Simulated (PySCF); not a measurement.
# Geometry relaxation, with input and output: C2H4F3OSi (charge −1)

- system: C2H4F3OSi, charge −1
- method: PBE0-D3(BJ)/ma-def2-SVP geometry optimisation, gas phase (PySCF 2.14.0)

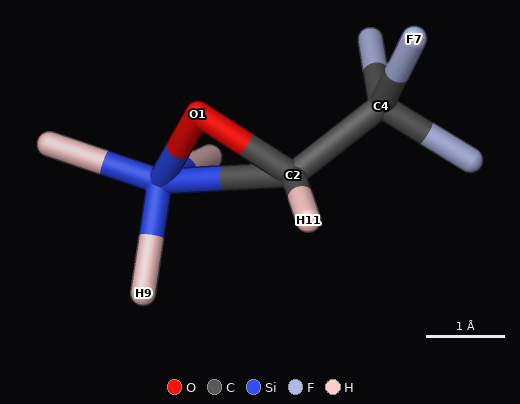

Figure 1. The structure as given in the input (stick view, seen at a tilt; atoms are numbered from 1 in the order of the input). Bond lengths as drawn: C–C 1.46 Å, C–F 1.35 to 1.41 Å, C–H 1.10 Å, C–O 1.47 Å, C–Si 2.03 Å, H–Si 1.47 to 1.51 Å and O–Si 1.64 Å.

The input
```
{"job": {"xc": "PBE0", "basis": "ma-def2-SVP", "d3": "d3bj", "grid": 1, "kind": "geom"}, "charge": -1, "multiplicity": 1}
O      0.295433    -0.014940    -1.260939
C     -0.295362    -0.715051    -0.117424
Si     1.581546     0.056395    -0.252028
C     -1.483646    -0.004493     0.345870
F     -2.026860    -0.593689     1.455522
F     -1.297465     1.284938     0.689521
F     -2.606396     0.067063    -0.507750
H      2.631694     0.770933    -1.076728
H      2.233455    -1.247335    -0.008731
H      1.457062     0.941469     0.916505
H     -0.584139    -1.723163    -0.435877
```

The first line tells a small driver script what to run in PySCF; the rest is the geometry in Å.

Command:
```bash
OMP_NUM_THREADS=1 python <driver script> task.json out
```

Log
```
step   0  E = -741.90201102  max force = 0.022631
step   1  E = -741.90849950  max force = 0.015698
step   2  E = -741.90824056  max force = 0.006687
step   3  E = -741.90909777  max force = 0.005337
step   4  E = -741.90916544  max force = 0.004329
step   5  E = -741.90920047  max force = 0.000729
step   6  E = -741.90919606  max force = 0.000929
step   7  E = -741.90920930  max force = 0.000272
optimisation converged
```

Trajectory as extended XYZ (Å, eV, eV/Å), 8 frames, from step=0 to step=7
```
11
Properties=species:S:1:pos:R:3:forces:R:3 step=0 energy=-20188.18201
O     0.2954   -0.0149   -1.2609   -1.1637   0.0669  -1.0790
C    -0.2954   -0.7150   -0.1174   -0.5477   0.2530  -0.6077
Si    1.5816    0.0564   -0.2520    0.7155  -0.1154   0.7159
C    -1.4836   -0.0045    0.3459   -1.1604   0.0549   0.6019
F    -2.0269   -0.5937    1.4555    0.2277  -0.2032  -0.1052
F    -1.2975    1.2849    0.6895    0.2758   0.1316  -0.1766
F    -2.6064    0.0671   -0.5078    0.5598  -0.0969  -0.0503
H     2.6317    0.7709   -1.0767    0.3590   0.2703  -0.3360
H     2.2335   -1.2473   -0.0087    0.5359  -0.3881   0.2611
H     1.4571    0.9415    0.9165    0.2723   0.3432   0.5797
H    -0.5841   -1.7232   -0.4359   -0.0742  -0.3161   0.1962
11
Properties=species:S:1:pos:R:3:forces:R:3 step=1 energy=-20188.35857
O     0.2786    0.0047   -1.2750   -0.0025  -0.0486  -0.0577
C    -0.3158   -0.6801   -0.1281    0.0084   0.0730   0.0358
Si    1.5846    0.0599   -0.1890   -0.1016  -0.0199   0.0913
C    -1.5715   -0.0164    0.2929    0.8072  -0.1009  -0.1924
F    -2.1576   -0.6740    1.3223   -0.0899   0.1150   0.0381
F    -1.4007    1.2719    0.6782   -0.1752  -0.0652   0.1265
F    -2.5265    0.0525   -0.6819   -0.3818   0.0481  -0.0610
H     2.6358    0.7876   -1.0887   -0.1128  -0.0819   0.0926
H     2.3485   -1.2065    0.1458   -0.0027   0.0232  -0.0380
H     1.5780    0.9587    1.0238    0.0433   0.0318  -0.0353
H    -0.5573   -1.7345   -0.3622    0.0075   0.0255   0.0001
11
Properties=species:S:1:pos:R:3:forces:R:3 step=2 energy=-20188.35152
O     0.1745    0.0280   -1.4053    0.0169   0.1409   0.0262
C    -0.3608   -0.6759   -0.2561    0.2629   0.0316   0.0738
Si    1.5072    0.0437   -0.3186    0.0275  -0.0725  -0.1287
C    -1.4729   -0.0094    0.4286   -0.2321  -0.0472   0.3439
F    -1.7740   -0.6744    1.5813   -0.0108   0.0283  -0.0524
F    -1.2385    1.2735    0.7785   -0.0069  -0.0237  -0.1144
F    -2.6917    0.0446   -0.2290    0.0869   0.0430  -0.1374
H     2.5304    0.7912   -1.2322   -0.0873  -0.0574   0.0674
H     2.3051   -1.2203   -0.0342   -0.0484   0.0530  -0.0414
H     1.5700    0.9361    0.9065   -0.0411  -0.0732  -0.0614
H    -0.6587   -1.7135   -0.4853    0.0323  -0.0229   0.0245
11
Properties=species:S:1:pos:R:3:forces:R:3 step=3 energy=-20188.37485
O     0.2097    0.0411   -1.3487   -0.0020  -0.0209  -0.0550
C    -0.3195   -0.6612   -0.1909   -0.0290  -0.0167   0.0284
Si    1.5351    0.0508   -0.2644    0.0657   0.0612  -0.0138
C    -1.5133   -0.0176    0.3762   -0.2745   0.0228   0.0261
F    -1.9305   -0.6533    1.5022    0.0326  -0.0534   0.0159
F    -1.3535    1.2810    0.7069    0.0506   0.0041  -0.0382
F    -2.6431   -0.0122   -0.4320    0.1487   0.0093   0.0336
H     2.5614    0.7803   -1.1726    0.0140   0.0129  -0.0099
H     2.3208   -1.2186    0.0120   -0.0131   0.0035   0.0178
H     1.5870    0.9512    0.9504    0.0168  -0.0245   0.0048
H    -0.5642   -1.7172   -0.4050   -0.0098   0.0019  -0.0097
11
Properties=species:S:1:pos:R:3:forces:R:3 step=4 energy=-20188.37669
O     0.2086    0.0294   -1.3443   -0.0349   0.0098   0.0132
C    -0.3255   -0.6693   -0.1816   -0.0416   0.0116  -0.0007
Si    1.5411    0.0472   -0.2729   -0.0158  -0.0399   0.0280
C    -1.5198   -0.0117    0.3826    0.2226   0.0154  -0.0330
F    -1.9754   -0.6793    1.4743   -0.0340   0.0124  -0.0068
F    -1.3182    1.2693    0.7661   -0.0216   0.0038   0.0438
F    -2.6103    0.0669   -0.4525   -0.1200  -0.0246  -0.0417
H     2.5625    0.7767   -1.1862    0.0039   0.0067  -0.0068
H     2.3188   -1.2232    0.0107    0.0178  -0.0093  -0.0144
H     1.6010    0.9355    0.9479    0.0096   0.0139   0.0026
H    -0.5908   -1.7178   -0.4107    0.0139   0.0003   0.0156
11
Properties=species:S:1:pos:R:3:forces:R:3 step=5 energy=-20188.37765
O     0.2078    0.0317   -1.3430   -0.0047   0.0010   0.0228
C    -0.3263   -0.6652   -0.1801    0.0213  -0.0017  -0.0209
Si    1.5428    0.0471   -0.2729   -0.0155  -0.0083   0.0012
C    -1.5192   -0.0111    0.3821   -0.0315   0.0052  -0.0142
F    -1.9807   -0.6859    1.4675   -0.0013   0.0103   0.0007
F    -1.3256    1.2675    0.7749   -0.0056   0.0052   0.0072
F    -2.6163    0.0684   -0.4558    0.0375  -0.0108   0.0188
H     2.5623    0.7768   -1.1894    0.0004  -0.0014   0.0007
H     2.3216   -1.2245    0.0059   -0.0017  -0.0037  -0.0110
H     1.6101    0.9361    0.9478    0.0003   0.0012  -0.0045
H    -0.5847   -1.7167   -0.4018    0.0009   0.0029  -0.0008
11
Properties=species:S:1:pos:R:3:forces:R:3 step=6 energy=-20188.37753
O     0.1956    0.0432   -1.3456    0.0021  -0.0018  -0.0136
C    -0.3233   -0.6602   -0.1812   -0.0155   0.0102   0.0185
Si    1.5375    0.0495   -0.2821    0.0257   0.0216  -0.0134
C    -1.5164   -0.0141    0.3926   -0.0031  -0.0471   0.0478
F    -1.9526   -0.6821    1.4937    0.0114  -0.0007  -0.0008
F    -1.3355    1.2707    0.7694   -0.0005  -0.0031  -0.0222
F    -2.6240    0.0343   -0.4289   -0.0151   0.0314  -0.0190
H     2.5539    0.7823   -1.2015   -0.0079  -0.0015  -0.0005
H     2.3192   -1.2247   -0.0209   -0.0010   0.0014   0.0055
H     1.6138    0.9381    0.9391    0.0081  -0.0090   0.0032
H    -0.5780   -1.7128   -0.4016   -0.0043  -0.0014  -0.0055
11
Properties=species:S:1:pos:R:3:forces:R:3 step=7 energy=-20188.37789
O     0.1890    0.0443   -1.3459   -0.0029   0.0019  -0.0020
C    -0.3263   -0.6609   -0.1807   -0.0140  -0.0003   0.0134
Si    1.5370    0.0468   -0.2907    0.0134   0.0072  -0.0072
C    -1.5137   -0.0126    0.4020    0.0026   0.0042   0.0086
F    -1.9506   -0.6843    1.4995    0.0029  -0.0081  -0.0003
F    -1.3228    1.2691    0.7859    0.0040  -0.0023  -0.0053
F    -2.6237    0.0524   -0.4165   -0.0075   0.0027  -0.0037
H     2.5481    0.7804   -1.2141   -0.0023   0.0012  -0.0022
H     2.3174   -1.2292   -0.0356    0.0005   0.0000   0.0002
H     1.6224    0.9298    0.9338    0.0052  -0.0048   0.0008
H    -0.5859   -1.7116   -0.4041   -0.0018  -0.0017  -0.0023
```

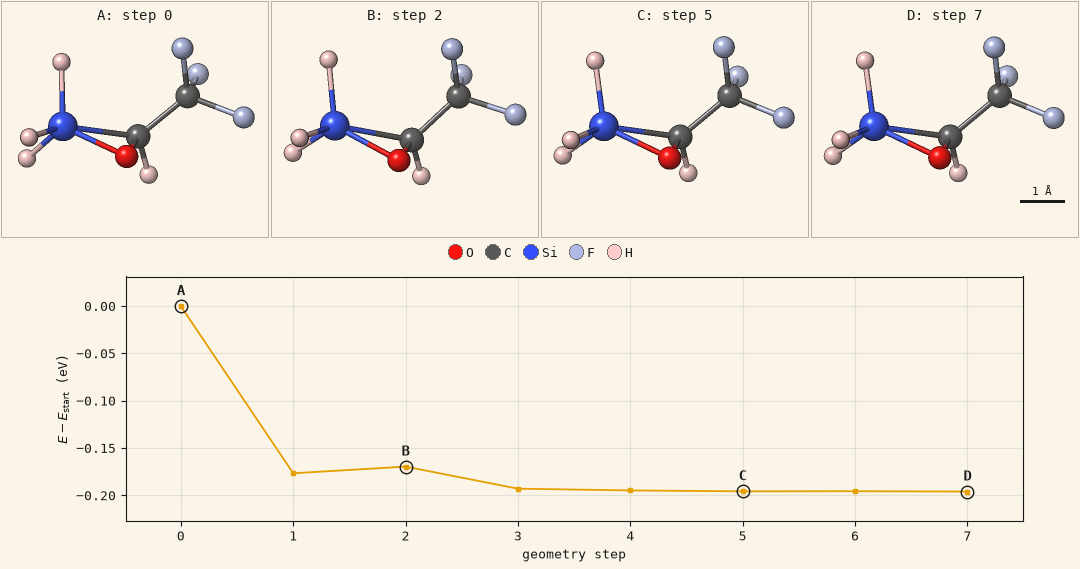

Figure 2. Frames of the relaxation (ball-and-stick view, seen at a tilt) above the curves, on which the letters mark them (steps are counted from 0).

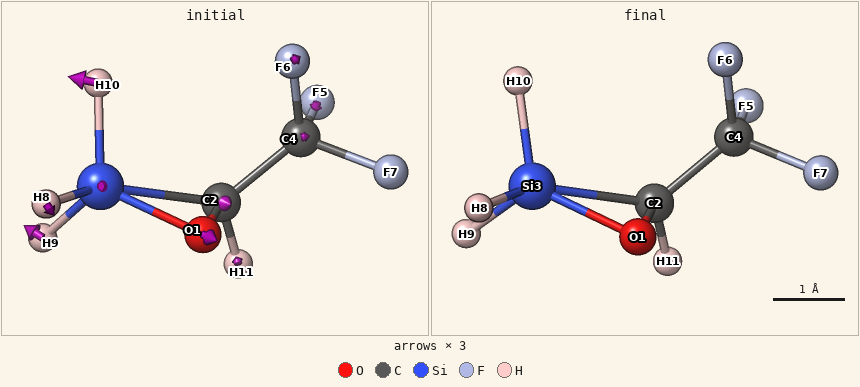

Figure 3. Before (left) and after (right) the relaxation, at one scale (ball-and-stick view, seen at a tilt). The pink arrows give the displacements, magnified 3 times. H10 moves most after the best rigid fit: 0.15 Å. Largest moves by element: H 0.15 Å, O 0.10 Å, C 0.09 Å, F 0.06 Å, Si 0.05 Å. Among the contacts that change: O1–Si3 1.636 → 1.712 Å, Si3–H10 1.471 → 1.512 Å, Si3–H9 1.478 → 1.517 Å, Si3–H8 1.514 → 1.553 Å. Among the angles that change: H9–Si3–H10 115.9° → 109.0°, C2–Si3–H10 95.6° → 102.4°, C2–Si3–H9 93.5° → 99.9°. After 7 geometry steps the energy has fallen by 0.196 eV. Largest force component: 1.2 eV/Å at the start, 0.014 eV/Å at the end. (Atoms are counted from 1 in the order of the input.)

Results in brief

| quantity | value |
| --- | --- |
| outcome | converged |
| total energy | −741.909209 hartree |
| point group | C1 |
| hardware | 1 CPU thread, shared host |
| wall time | 52 s |
| peak memory | 0.58 GiB |

Hardware: one thread of Arm Neoverse V2. The machine was shared with other jobs.
